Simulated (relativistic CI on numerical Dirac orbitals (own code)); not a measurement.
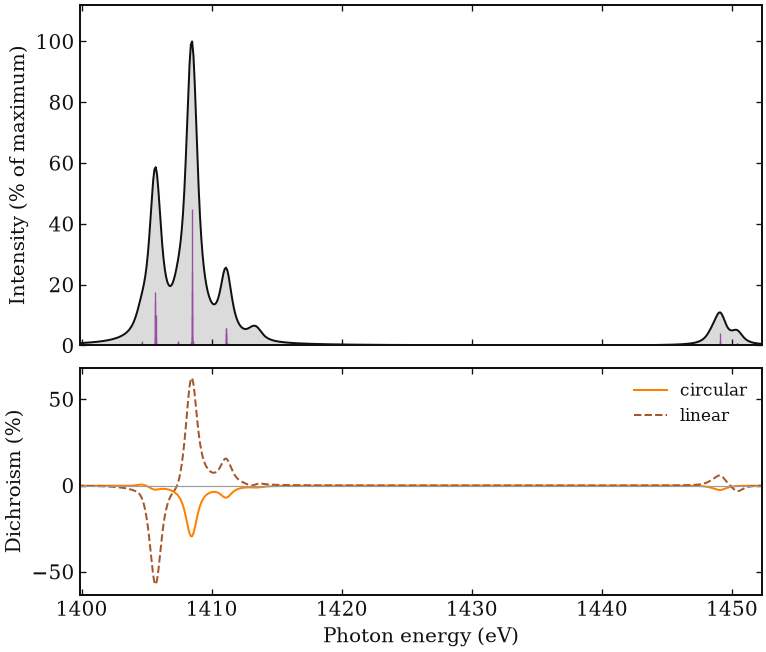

M₄,₅ X-ray absorption of Er IV (Er³⁺), [Xe] 4f¹¹, in a field of D3d symmetry with B20 = −370, B40 = −1,880, B43 = 1,970, B60 = −180, B63 = −530, B66 = 770 cm⁻¹ (Wybourne parameters). Sticks are the strongest transitions, on a scale of their own. Multiplet model: relativistic Dirac–Coulomb–Breit theory, one configuration a step, Slater integrals scaled by 1, 300 K, Voigt broadening (Lorentzian 0.9 eV, Gaussian 0.4 eV full widths), computed with a radial Dirac CI code. Dichroism is for the ground state at zero temperature, magnetised by a magnetic field of 10 T along z (linear: z less the mean of x and y).

> What does the spectrum show?

The main maxima lie at 1405.7 eV (59), 1408.5 eV (100), 1411.1 eV (26) and 1449.1 eV (11), heights in % of the largest; the centroid is at 1411.2 eV. The lower edge holds 0.92 of the intensity (branching ratio, edges parted at 1431 eV), and the core spin-orbit splitting of the orbitals is 42.8 eV. The ground state has S = 1.48. The circular dichroism (Δm = −1 less Δm = +1) is largest at 1408.5 eV, −29 % of the isotropic maximum; its integrals over the lower and upper edge are −0.059 and −0.005 of the sum over the three polarisations. The magnetised ground state has ⟨Lz⟩ = −0.57 and ⟨Sz⟩ = −0.16.

Caveat: free-ion energies, so absolute edge positions are off by a few eV from solids.
